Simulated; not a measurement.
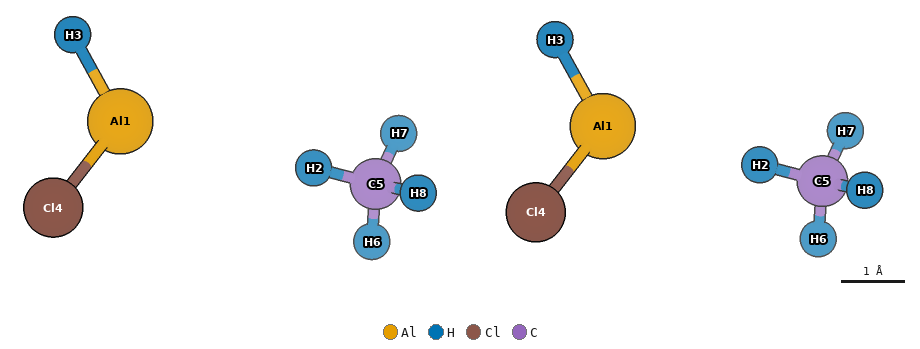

Two geometries of CH5AlCl (multiplicity 2), drawn at one scale. One is the start of a relaxation, the other its converged end. A ball-and-stick model, seen at a tilt.

All numbers below come from UKS PBE0-D4/6-31G*. Set-up: collinear spin; force threshold 0.03 eV/Å; at most 50 steps.

> Which of the two is the end point?

The left one is the relaxed one. The run was meant to prepare an end point of a later path (reaction) calculation, from a guessed geometry; whether the relaxed structure still is that end point isn't judged here. The largest moves after the best rigid fit, 0.40 Å, are those of Al1, H3 and Cl4. By element the largest moves are Al 0.40 Å, Cl 0.40 Å, H 0.39 Å, C 0.23 Å. Among the contacts that change: H2–C5 1.104 → 1.094 Å. Over 4 geometry steps the energy falls by 0.80 kcal/mol. Largest force component: 0.31 eV/Å at the start, 0.019 eV/Å at the end.

Limits of the set-up: the start holds two separate molecules, 2.8 Å apart at their closest, whose relative position is a soft coordinate.

Timing: the PBE0-D4/6-31G* relaxation behind this (8 atoms in its input) took 22 s on one thread of Arm Neoverse V1, with a peak memory of 0.16 GiB. The command was `dft run input.yaml --threads 1 --pin off --max-ram 2048MiB --backend cpu --events-out ev --progress --plain --runs-dir out`. The host was shared, so the time is rough. The program was a development build.
